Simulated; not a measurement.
# As3Ru: one candidate of a structure search, part 2 of 3

Aim: relax a trial structure of As3Ru and see where it ends.

DFT PBE, scalar-relativistic, plane waves, PAW. Earlier steps stand in the parts before.

## Step 3: Rough relaxation on the coarse mesh

The input, input.yaml:

```yaml
crystal:
  lattice:
    - [4.28912114, 0.0, 0.0]
    - [0.0, 4.28912114, 0.0]
    - [0.0, 0.0, 3.92027766]
  atoms:
    - { symbol: As, position: [0.0, 0.5, 0.5] }
    - { symbol: As, position: [0.5, 0.0, 0.5] }
    - { symbol: As, position: [0.5, 0.5, 0.0] }
    - { symbol: Ru, position: [0.0, 0.0, 0.0] }
basis:
  ecutwfc: 420
kpoints:
  mp_grid: { grid: [4, 4, 4] }
hamiltonian:
  xc: pbe
scf:
  occupations: { method: gaussian, width: 0.1 }
  lower_state_search: "off"
output:
  forces: true
  stress: true
  eigenvalues: true
relax:
  adjacent_minimum: "off"
  f_tol: 0.04
  max_steps: 70
  cell: { stress_tol: 0.4 }
```

Run with:

```bash
$ dft run input.yaml --threads 1 --pin off --max-ram 2560MiB --backend cpu --events-out ev --progress --plain --runs-dir out
```

The program printed:

```text
Warning: RAYON_NUM_THREADS=1 ignored (pool sized by the plan → 1); use --threads N
Engine: dft, x86_64-unknown-linux-gnu
Pseudopotentials: kind: paw
Pseudopotential: As, paw, valence charge 15, recommended cutoff 420 eV (normal), As.paw
Pseudopotential: Ru, paw, valence charge 16, recommended cutoff 420 eV (normal), Ru.paw
Functional definition: PBE
  parameter kappa = 0.804
  parameter beta = 0.06672455060314922
  exchange = pbe_x(kappa = kappa, mu = beta*pi^2/3)
  correlation = pbe_c(beta = beta)
Crystal: 4 atoms, lattice volume = 72.120 Å³
Basis set: ecut = 420 eV, 1421 PW (Γ), exchange–correlation on 60×60×54 points (8 copies of the dense FFT grid, shifted against one another)
Bands: 37, of which v1, the nominal top of the filled ones, is band 31 counted from 1 (30 counted from 0)
Symmetry: 16 space group operations
Space group: P4/mmm (ITA 123), of the structure as read, at distance tolerance 4.2e-5 Å
k-points: 18 of 64
Non-local potential: As, projectors of the file, l = 0: 2, l = 1: 2, l = 2: 3, l = 3: 1
Non-local potential: Ru, projectors of the file, l = 0: 3, l = 1: 2, l = 2: 2, l = 3: 1
PAW form: soft (Blöchl's): semilocal exchange-correlation on the pseudo side does not see the compensation charge
PAW one-centre angular grid: As, 590 points (default); XC on 64 Gauss nodes
PAW one-centre angular grid: Ru, 590 points (default); XC on 64 Gauss nodes
Initial density: superposition of atomic densities (neutral atoms: chi_scale 0, normalization atom), corrected by the library's trained network
Initial wavefunctions: pseudopotential atomic-orbital guess
Functional: x = pbe(κ = 0.804, μ = 0.2195149727645171), c = pbe(β = 0.06672455060314922)
SCF iter   1: F=—  HF=-20445.206585 eV  |F-HF|=—  |Δ(HF+E_count)|=         —  Δρ=6.38e-3  dr2=4.73e-2  ethr=1.77e-3  ⟨swp⟩=5.3  Hψ=2282  notcnv=0
preconditioner: auto → Kerker (q_TF=auto, 2.653 Å⁻¹)  [metal: Δε(μ)=0.064 eV  Ē_g=7.415 eV  σ=0.100 eV  W_gap=0.34  n_scr=26 (ndim 8)  ℏωp=21.0 eV  f_vac=0.000  D(μ)=1.70/eV (n_scr^D=6)]
SCF iter   2: F=—  HF=-20445.204536 eV  |F-HF|=—  |Δ(HF+E_count)|=   2.05e-3  Δρ=3.16e-3  dr2=1.18e-2  ethr=7.76e-5  ⟨swp⟩=1.0  Hψ=810  notcnv=0
SCF iter   3: F=—  HF=-20445.203900 eV  |F-HF|=—  |Δ(HF+E_count)|=   6.36e-4  Δρ=5.14e-4  dr2=2.66e-4  ethr=1.94e-5  ⟨swp⟩=1.8  Hψ=683  notcnv=0
SCF iter   4: F=—  HF=-20445.203877 eV  |F-HF|=—  |Δ(HF+E_count)|=   2.34e-5  Δρ=1.03e-4  dr2=9.48e-6  ethr=4.36e-7  ⟨swp⟩=2.0  Hψ=998  notcnv=0
SCF iter   5: F=—  HF=-20445.203945 eV  |F-HF|=—  |Δ(HF+E_count)|=   6.89e-5  Δρ=7.15e-5  dr2=4.17e-6  ethr=1.55e-8  ⟨swp⟩=2.0  Hψ=1132  notcnv=0
SCF iter   6: F=—  HF=-20445.203945 eV  |F-HF|=—  |Δ(HF+E_count)|=   2.09e-7  Δρ=1.65e-5  dr2=2.60e-7  ethr=6.84e-9  ⟨swp⟩=2.1  Hψ=819  notcnv=0
SCF iter   7: F=-20445.203945 eV  HF=-20445.203945 eV  |F-HF|=1.01e-8  |Δ(HF+E_count)|=   6.25e-8  Δρ=4.38e-6  dr2=1.71e-8  ethr=1.64e-10  ⟨swp⟩=6.8  Hψ=2719  notcnv=0
SCF 1 converged in 7 iterations: F = -20445.203945 eV  dr2 = 1.71e-8
relax step   1: F+E_penalty+E_count = -20445.20394520 eV  Δ(F+E_penalty+E_count) = +0.000e0 eV  max|allowed force component| = 2.564e-30 eV/Å  Δτ_max = 0.0000 Å  P = -6.121 GPa  Ω = 72.120 Å³  (7 SCF iters, dr2 threshold 1.00e-7 eV, accepted)
Crystal: 4 atoms, lattice volume = 64.437 Å³
Basis set: ecut = 420 eV, 1277 PW (Γ), exchange–correlation on 60×60×54 points (8 copies of the dense FFT grid, shifted against one another)
Initial density: handed on by an earlier stage of this run
Initial wavefunctions: those handed on with the density
iter 1 solved again at ethr=2.93e-5 eV; its pass at ethr=3.10e-3 eV (dr2=1.79e-2 eV) is discarded
SCF iter   1: F=—  HF=-20445.239120 eV  |F-HF|=—  |Δ(HF+E_count)|=         —  Δρ=4.90e-3  dr2=1.77e-2  ethr=2.93e-5  ⟨swp⟩=1.8  Hψ=3240  notcnv=0
preconditioner: auto → Kerker (q_TF=auto, 2.703 Å⁻¹)  [metal: Δε(μ)=0.032 eV  Ē_g=8.112 eV  σ=0.100 eV  W_gap=0.18  n_scr=18 (ndim 8)  ℏωp=22.2 eV  f_vac=0.000  D(μ)=2.21/eV (n_scr^D=18)]
SCF iter   2: F=—  HF=-20445.237490 eV  |F-HF|=—  |Δ(HF+E_count)|=   1.63e-3  Δρ=2.47e-3  dr2=4.23e-3  ethr=2.91e-5  ⟨swp⟩=1.1  Hψ=667  notcnv=0
SCF iter   3: F=—  HF=-20445.237171 eV  |F-HF|=—  |Δ(HF+E_count)|=   3.19e-4  Δρ=5.25e-4  dr2=2.08e-4  ethr=6.93e-6  ⟨swp⟩=2.0  Hψ=733  notcnv=0
SCF iter   4: F=—  HF=-20445.237127 eV  |F-HF|=—  |Δ(HF+E_count)|=   4.37e-5  Δρ=2.46e-4  dr2=6.21e-5  ethr=3.41e-7  ⟨swp⟩=2.0  Hψ=1087  notcnv=0
SCF iter   5: F=—  HF=-20445.237114 eV  |F-HF|=—  |Δ(HF+E_count)|=   1.34e-5  Δρ=6.61e-5  dr2=5.05e-6  ethr=1.02e-7  ⟨swp⟩=3.0  Hψ=1232  notcnv=0
SCF iter   6: F=-20445.237113 eV  HF=-20445.237113 eV  |F-HF|=1.61e-7  |Δ(HF+E_count)|=   9.73e-7  Δρ=1.68e-5  dr2=2.82e-7  ethr=6.56e-10  ⟨swp⟩=3.1  Hψ=2642  notcnv=0
SCF 2 converged in 6 iterations: F = -20445.237113 eV  dr2 = 2.82e-7
relax step   2: F+E_penalty+E_count = -20445.23711277 eV  Δ(F+E_penalty+E_count) = -3.317e-2 eV  max|allowed force component| = 1.647e-29 eV/Å  Δτ_max = 0.0000 Å  P = +7.474 GPa  Ω = 64.437 Å³  energy of the carried Pulay correction = +1.504e-3 eV  (6 SCF iters, dr2 threshold 4.00e-7 eV, accepted)
Crystal: 4 atoms, lattice volume = 68.204 Å³
Basis set: ecut = 420 eV, 1333 PW (Γ), exchange–correlation on 60×60×54 points (8 copies of the dense FFT grid, shifted against one another)
iter 1 solved again at ethr=7.12e-6 eV; its pass at ethr=3.10e-3 eV (dr2=4.34e-3 eV) is discarded
SCF iter   1: F=—  HF=-20445.318862 eV  |F-HF|=—  |Δ(HF+E_count)|=         —  Δρ=2.28e-3  dr2=4.50e-3  ethr=7.12e-6  ⟨swp⟩=2.1  Hψ=3131  notcnv=0
preconditioner: auto → Resta (q_TF=auto, 2.678 Å⁻¹)  ε∞=8.7  [insulator: Δε(μ)=0.149 eV  Ē_g=7.751 eV  σ=0.100 eV  W_gap=0.50  n_scr=26 (ndim 8)  ℏωp=21.6 eV  f_vac=0.000  D(μ)=2.17/eV (n_scr^D=18)  ε∞_Penn≈8.7]
SCF iter   2: F=—  HF=-20445.318456 eV  |F-HF|=—  |Δ(HF+E_count)|=   4.06e-4  Δρ=1.13e-3  dr2=1.01e-3  ethr=7.12e-6  ⟨swp⟩=1.1  Hψ=669  notcnv=0
preconditioner: auto → Kerker (q_TF=auto, 2.678 Å⁻¹)  [metal: Δε(μ)=0.138 eV  Ē_g=7.751 eV  σ=0.100 eV  W_gap=0.48  n_scr=26 (ndim 8)  ℏωp=21.6 eV  f_vac=0.000  D(μ)=2.16/eV (n_scr^D=18)]
SCF iter   3: F=—  HF=-20445.318412 eV  |F-HF|=—  |Δ(HF+E_count)|=   4.42e-5  Δρ=2.82e-4  dr2=6.81e-5  ethr=1.65e-6  ⟨swp⟩=2.3  Hψ=832  notcnv=0
SCF iter   4: F=—  HF=-20445.318431 eV  |F-HF|=—  |Δ(HF+E_count)|=   1.87e-5  Δρ=1.07e-4  dr2=9.93e-6  ethr=1.12e-7  ⟨swp⟩=2.0  Hψ=1097  notcnv=0
SCF iter   5: F=—  HF=-20445.318430 eV  |F-HF|=—  |Δ(HF+E_count)|=   1.19e-6  Δρ=3.43e-5  dr2=8.20e-7  ethr=1.63e-8  ⟨swp⟩=2.0  Hψ=1101  notcnv=0
SCF iter   6: F=-20445.318430 eV  HF=-20445.318430 eV  |F-HF|=6.76e-8  |Δ(HF+E_count)|=   6.01e-8  Δρ=9.04e-6  dr2=6.09e-8  ethr=6.56e-10  ⟨swp⟩=5.0  Hψ=2673  notcnv=0
SCF 3 converged in 6 iterations: F = -20445.318430 eV  dr2 = 6.09e-8
relax step   3: F+E_penalty+E_count = -20445.31842952 eV  Δ(F+E_penalty+E_count) = -8.132e-2 eV  max|allowed force component| = 7.652e-29 eV/Å  Δτ_max = 0.0000 Å  P = -0.297 GPa  Ω = 68.204 Å³  energy of the carried Pulay correction = +7.462e-4 eV  (6 SCF iters, dr2 threshold 4.00e-7 eV, accepted)
Crystal: 4 atoms, lattice volume = 68.052 Å³
Basis set: ecut = 420 eV, 1341 PW (Γ), exchange–correlation on 60×60×54 points (8 copies of the dense FFT grid, shifted against one another)
iter 1 solved again at ethr=1.69e-6 eV; its pass at ethr=3.10e-3 eV (dr2=1.03e-3 eV) is discarded
SCF iter   1: F=—  HF=-20445.325865 eV  |F-HF|=—  |Δ(HF+E_count)|=         —  Δρ=1.05e-3  dr2=6.12e-4  ethr=1.69e-6  ⟨swp⟩=2.0  Hψ=3547  notcnv=0
preconditioner: auto → Kerker (q_TF=auto, 2.679 Å⁻¹)  [metal: Δε(μ)=0.034 eV  Ē_g=7.764 eV  σ=0.100 eV  W_gap=0.19  n_scr=26 (ndim 8)  ℏωp=21.6 eV  f_vac=0.000  D(μ)=2.09/eV (n_scr^D=18)]
SCF iter   2: F=—  HF=-20445.325805 eV  |F-HF|=—  |Δ(HF+E_count)|=   6.04e-5  Δρ=6.21e-4  dr2=2.62e-4  ethr=1.00e-6  ⟨swp⟩=1.0  Hψ=666  notcnv=0
SCF iter   3: F=—  HF=-20445.325772 eV  |F-HF|=—  |Δ(HF+E_count)|=   3.20e-5  Δρ=9.57e-5  dr2=1.16e-5  ethr=4.30e-7  ⟨swp⟩=2.0  Hψ=806  notcnv=0
SCF iter   4: F=—  HF=-20445.325771 eV  |F-HF|=—  |Δ(HF+E_count)|=   1.30e-6  Δρ=3.20e-5  dr2=1.15e-6  ethr=1.90e-8  ⟨swp⟩=2.0  Hψ=1133  notcnv=0
iter 5 did not close the SCF: its close was put off for the readings that it lacked (scf_convergence_deferred on its scf_iter line)
SCF iter   5: F=-20445.325770 eV  HF=-20445.325770 eV  |F-HF|=1.22e-7  |Δ(HF+E_count)|=   8.03e-7  Δρ=1.61e-5  dr2=2.35e-7  ethr=1.88e-9  ⟨swp⟩=2.0  Hψ=1126  notcnv=0
SCF iter   6: F=-20445.325770 eV  HF=-20445.325770 eV  |F-HF|=2.21e-9  |Δ(HF+E_count)|=   3.47e-8  Δρ=3.94e-6  dr2=1.12e-8  ethr=3.85e-10  ⟨swp⟩=2.3  Hψ=2521  notcnv=0
SCF 4 converged in 6 iterations: F = -20445.325770 eV  dr2 = 1.12e-8
relax step   4: F+E_penalty+E_count = -20445.32577035 eV  Δ(F+E_penalty+E_count) = -7.341e-3 eV  max|allowed force component| = 7.100e-30 eV/Å  Δτ_max = 0.0000 Å  P = -0.040 GPa  Ω = 68.052 Å³  energy of the carried Pulay correction = +7.763e-4 eV  (6 SCF iters, dr2 threshold 4.00e-7 eV, accepted)
Crystal: 4 atoms, lattice volume = 67.964 Å³
Basis set: ecut = 420 eV, 1357 PW (Γ), exchange–correlation on 60×60×54 points (8 copies of the dense FFT grid, shifted against one another)
iter 1 solved again at ethr=3.22e-6 eV; its pass at ethr=3.10e-3 eV (dr2=1.96e-3 eV) is discarded
SCF iter   1: F=—  HF=-20445.330882 eV  |F-HF|=—  |Δ(HF+E_count)|=         —  Δρ=2.92e-3  dr2=1.89e-3  ethr=3.22e-6  ⟨swp⟩=2.0  Hψ=3590  notcnv=0
preconditioner: auto → Kerker (q_TF=auto, 2.680 Å⁻¹)  [metal: Δε(μ)=0.085 eV  Ē_g=7.774 eV  σ=0.100 eV  W_gap=0.39  n_scr=26 (ndim 8)  ℏωp=21.6 eV  f_vac=0.000  D(μ)=2.12/eV (n_scr^D=18)]
SCF iter   2: F=—  HF=-20445.330599 eV  |F-HF|=—  |Δ(HF+E_count)|=   2.83e-4  Δρ=1.36e-3  dr2=5.91e-4  ethr=3.10e-6  ⟨swp⟩=1.0  Hψ=666  notcnv=0
SCF iter   3: F=—  HF=-20445.330502 eV  |F-HF|=—  |Δ(HF+E_count)|=   9.76e-5  Δρ=2.43e-4  dr2=6.25e-5  ethr=9.68e-7  ⟨swp⟩=1.8  Hψ=714  notcnv=0
SCF iter   4: F=—  HF=-20445.330491 eV  |F-HF|=—  |Δ(HF+E_count)|=   1.05e-5  Δρ=6.08e-5  dr2=3.50e-6  ethr=1.02e-7  ⟨swp⟩=2.8  Hψ=1161  notcnv=0
SCF iter   5: F=—  HF=-20445.330490 eV  |F-HF|=—  |Δ(HF+E_count)|=   9.93e-7  Δρ=2.95e-5  dr2=6.89e-7  ethr=5.74e-9  ⟨swp⟩=2.0  Hψ=1120  notcnv=0
SCF iter   6: F=-20445.330490 eV  HF=-20445.330490 eV  |F-HF|=6.43e-8  |Δ(HF+E_count)|=   2.46e-7  Δρ=1.10e-5  dr2=1.23e-7  ethr=6.56e-10  ⟨swp⟩=4.9  Hψ=2692  notcnv=0
SCF 5 converged in 6 iterations: F = -20445.330490 eV  dr2 = 1.23e-7
relax step   5: F+E_penalty+E_count = -20445.33048975 eV  Δ(F+E_penalty+E_count) = -4.719e-3 eV  max|allowed force component| = 1.972e-30 eV/Å  Δτ_max = 0.0000 Å  P = +0.114 GPa  Ω = 67.964 Å³  energy of the carried Pulay correction = +7.943e-4 eV  (6 SCF iters, dr2 threshold 4.00e-7 eV, accepted)
Basis set: ecut = 420 eV, 1357 PW (Γ), exchange–correlation on 60×60×60 points (8 copies of the dense FFT grid, shifted against one another)
Initial wavefunctions: pseudopotential atomic-orbital guess (no wavefunctions were taken with the density)
iter 1 solved again at ethr=1.24e-8 eV; its pass at ethr=3.10e-3 eV (dr2=7.56e-6 eV) is discarded
SCF iter   1: F=—  HF=-20445.329601 eV  |F-HF|=—  |Δ(HF+E_count)|=         —  Δρ=1.53e-4  dr2=2.09e-6  ethr=1.24e-8  ⟨swp⟩=3.1  Hψ=4183  notcnv=0
preconditioner: auto → Kerker (q_TF=auto, 2.680 Å⁻¹)  [metal: Δε(μ)=0.011 eV  Ē_g=7.772 eV  σ=0.100 eV  W_gap=0.06  n_scr=26 (ndim 8)  ℏωp=21.6 eV  f_vac=0.000  D(μ)=2.12/eV (n_scr^D=18)]
SCF iter   2: F=—  HF=-20445.329618 eV  |F-HF|=—  |Δ(HF+E_count)|=   1.75e-5  Δρ=7.71e-5  dr2=6.00e-7  ethr=3.42e-9  ⟨swp⟩=2.0  Hψ=1158  notcnv=0
SCF iter   3: F=—  HF=-20445.329622 eV  |F-HF|=—  |Δ(HF+E_count)|=   3.84e-6  Δρ=2.27e-5  dr2=9.62e-8  ethr=9.84e-10  ⟨swp⟩=2.0  Hψ=1214  notcnv=0
SCF iter   4: F=—  HF=-20445.329622 eV  |F-HF|=—  |Δ(HF+E_count)|=   2.79e-7  Δρ=3.28e-6  dr2=9.20e-9  ethr=1.58e-10  ⟨swp⟩=2.4  Hψ=1231  notcnv=0
iter 5 did not close the SCF: its close was put off for the readings that it lacked (scf_convergence_deferred on its scf_iter line)
SCF iter   5: F=-20445.329622 eV  HF=-20445.329622 eV  |F-HF|=2.91e-10  |Δ(HF+E_count)|=   2.22e-9  Δρ=1.30e-6  dr2=1.45e-9  ethr=1.51e-11  ⟨swp⟩=2.7  Hψ=1149  notcnv=0
SCF iter   6: F=-20445.329622 eV  HF=-20445.329622 eV  |F-HF|=4.37e-11  |Δ(HF+E_count)|=  1.89e-10  Δρ=2.60e-7  dr2=7.87e-11  ethr=2.38e-12  ⟨swp⟩=2.1  Hψ=2104  notcnv=0
SCF 6 converged in 6 iterations: F = -20445.329622 eV  dr2 = 7.87e-11
relax step   6: F+E_penalty+E_count = -20445.32962240 eV  Δ(F+E_penalty+E_count) = +8.673e-4 eV  max|allowed force component| = 1.775e-30 eV/Å  Δτ_max = 0.0000 Å  P = +0.121 GPa  Ω = 67.964 Å³  stress off target by 2.17e-1 GPa  SCF on the basis re-selected at this cell (its energy is not comparable with the rows above)  (6 SCF iters)
basis re-selected at this cell: Δ(F+E_penalty+E_count) = +8.673e-4 eV, ΔP = +0.007 GPa vs the last step (what re-selecting the basis moved, of the pressure what is left beyond the Pulay correction that the steps carried, after the strain that the cell walked since its last selection, with what the two solves' SCF thresholds leave and, on support functions, any second-order correction that the steps lacked; it is no measure of the basis error at this ecutwfc). The dense FFT grid was sized anew with the basis: this SCF ran on 30×30×30 points, the steps before it on 30×30×27, so part of this shift can come from that change (see relax.cell in the input reference). This SCF's stress stands 2.17e-1 GPa from its target on what of the cell is left free (relax.cell.stress_tol is 4.00e-1 GPa) and its largest allowed force component is 1.77e-30 eV/Å (relax.f_tol is 4.00e-2 eV/Å): within both
SCF converged after 6 iterations
Free energy (F): -20445.329622 eV
Harris-Foulkes:  -20445.329622 eV  (|F-HF|=4.37e-11)
Internal energy: -20445.319021 eV  (E = F + TS)
E sigma→0 (E₀):  -20445.324322 eV
Entropy (-TS):   -0.010601 eV (-2.650 meV/atom)
Fermi energy:    15.118783 eV
--- Per-component energies (eV) ---
  E_band       = -660.003809
  E_kinetic    = 824.581543
  E_local      = -5547.712252  (includes V_loc(G=0)·N_el)
  E_nonlocal   = -1665.313810
  E_hartree    = 2864.608775
  E_xc         = -428.910417
  E_vxc        = -477.644176  (∫ρ·V_xc dr)
  E_paw        = -8964.900829  (= ΣΔE_a)
  E_vpaw       = 476.867559  (= ΣTr[D̂ρ^β])
  E_aug_tail   = -0.000133  (compensation charges beyond the density's cutoff)
  E_ewald      = -7527.671900
  E_smearing   = -0.010601  (= −TS)
  E_closure    = 0.000000  (closes the sum)
  Σ components = -20445.329622   (vs F -20445.329622, Δ=0.00e0)
--- Forces (eV/Å), atoms counted from 1 ---
  atom   1  As    -0.00000000     0.00000000     0.00000000
  atom   2  As     0.00000000    -0.00000000     0.00000000
  atom   3  As     0.00000000    -0.00000000     0.00000000
  atom   4  Ru     0.00000000    -0.00000000     0.00000000
  max |Σ_I F_I| component: 5.52e-30 eV/Å
--- Stress (GPa, compression-positive) ---
        0.072869       0.000000       0.000000
        0.000000       0.072869       0.000000
        0.000000       0.000000       0.216632
  P = ⅓ Tr σ = 0.1208 GPa (1.208 kbar)
--- Band table (eV; the first three rows and the last of 18) ---
  k-point 0: bands = ["-56.5807", "-26.6275", "-26.6244", "-26.6244", "-20.8994", "-20.8994", "-20.8986", "-20.8979", "-20.8533", "-20.8526", "-20.8461", "-20.8440", "-20.8293", "-20.8271", "-20.8271", "-20.8218", "-20.8212", "-20.8212", "-20.8029", "0.2583", "6.4837", "6.5314", "10.1835", "10.1835", "10.2256", "13.9026", "13.9046", "13.9046", "14.4145", "14.4454", "15.8664", "16.1356", "16.1356", "16.1388", "19.0973", "19.0973", "19.1058"]
  k-point 1: bands = ["-56.5806", "-26.6308", "-26.6245", "-26.6245", "-20.8978", "-20.8916", "-20.8882", "-20.8882", "-20.8576", "-20.8530", "-20.8435", "-20.8408", "-20.8329", "-20.8329", "-20.8301", "-20.8265", "-20.8265", "-20.8218", "-20.8079", "0.7641", "4.8644", "6.7641", "10.3459", "10.3459", "11.5302", "12.6038", "13.4888", "13.4888", "13.9585", "14.6494", "16.4125", "16.4125", "16.9617", "17.6029", "17.8234", "18.4520", "18.4520"]
  k-point 2: bands = ["-56.5805", "-26.6342", "-26.6245", "-26.6245", "-20.8971", "-20.8818", "-20.8663", "-20.8612", "-20.8612", "-20.8602", "-20.8602", "-20.8528", "-20.8431", "-20.8328", "-20.8309", "-20.8260", "-20.8260", "-20.8218", "-20.8156", "1.7821", "3.0887", "7.1234", "10.5008", "10.5008", "11.4276", "13.3723", "13.4299", "13.4299", "14.0163", "14.4795", "14.8503", "15.5000", "15.5000", "18.2558", "19.4721", "19.4721", "21.4790"]
  k-point 17: bands = ["-56.5803", "-26.6323", "-26.6289", "-26.6289", "-20.8833", "-20.8833", "-20.8826", "-20.8691", "-20.8679", "-20.8679", "-20.8527", "-20.8527", "-20.8525", "-20.8468", "-20.8215", "-20.8203", "-20.8132", "-20.8119", "-20.8119", "4.2844", "4.2844", "4.2861", "7.8116", "9.5819", "9.5819", "9.6030", "14.6188", "14.6310", "15.1087", "15.1202", "15.1202", "15.2042", "20.1204", "20.1841", "20.1994", "20.2419", "20.2419"]
--- Relaxed structure (5 steps of the walk, 5 accepted, 1 SCFs on fresh bases) ---
  F+E_penalty+E_count = -20445.32962240 eV   max|allowed force component| = 1.775e-30 eV/Å   (the final SCF, on the basis selected at the relaxed cell)
  cell:  # Å, volume = 67.9638 Å³
    - [4.086461906121086, 1.9845299027264463e-34, 0.0]
    - [1.9845299027264463e-34, 4.086461906121085, 0.0]
    - [0.0, 0.0, 4.0698881876256925]
  atoms:
    - { symbol: As, position: [2.389373501997649e-34, 0.5, 0.49999999999999994] }
    - { symbol: As, position: [0.5, 3.54282730123116e-35, 0.49999999999999994] }
    - { symbol: As, position: [0.5, 0.5, 0.0] }
    - { symbol: Ru, position: [-1.708324082676892e-34, -1.2982418910754235e-35, 0.0] }
```

Wall time 10 s (1 thread of Intel Xeon Platinum 8488C (Sapphire Rapids), shared host); peak memory 0.4 GiB.

Relaxation path:

| step | energy from step 1 (eV/cell) | largest force component (eV/Å) | pressure (GPa) | volume (Å³) |
| --- | --- | --- | --- | --- |
| 1 | 0.0000 | 0.0000 | -6.12 | 72.12 |
| 2 | -0.0332 | 0.0000 | 7.47 | 64.44 |
| 3 | -0.1145 | 0.0000 | -0.30 | 68.20 |
| 4 | -0.1218 | 0.0000 | -0.04 | 68.05 |
| 5 | -0.1265 | 0.0000 | 0.11 | 67.96 |
| 6 | -0.1257 | 0.0000 | 0.12 | 67.96 |

Step 1 is the start. Step 6 repeats the geometry before it on a plane-wave basis chosen anew for that cell, so its energy need not be comparable with the rows above.

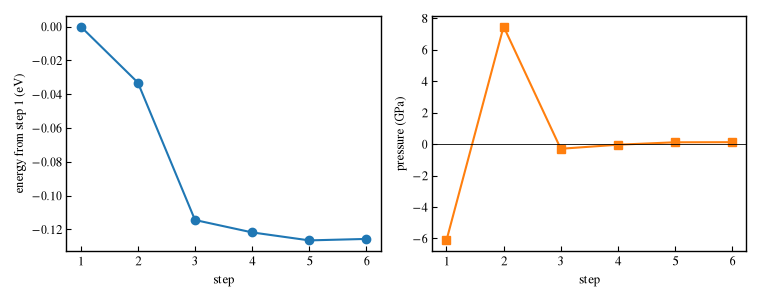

Energy and pressure along the relaxation.

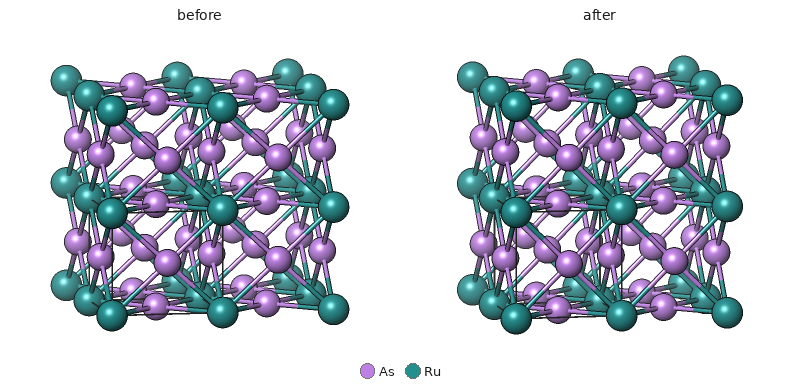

Before and after, at one scale.

|  | before | after | change |
| --- | --- | --- | --- |
| a (Å) | 4.289 | 4.086 | -4.7 % |
| b (Å) | 4.289 | 4.086 | -4.7 % |
| c (Å) | 3.920 | 4.070 | +3.8 % |
| volume (Å³/atom) | 18.03 | 16.99 | -5.8 % |
| shortest distance (Å) | 2.905 | 2.884 | -0.7 % |
| space group (0.01 Å) | P4/mmm | P4/mmm | same |

The run keeps the 16 symmetry operations of the start, so it could not have lowered the symmetry.

[end of part 2 of 3]
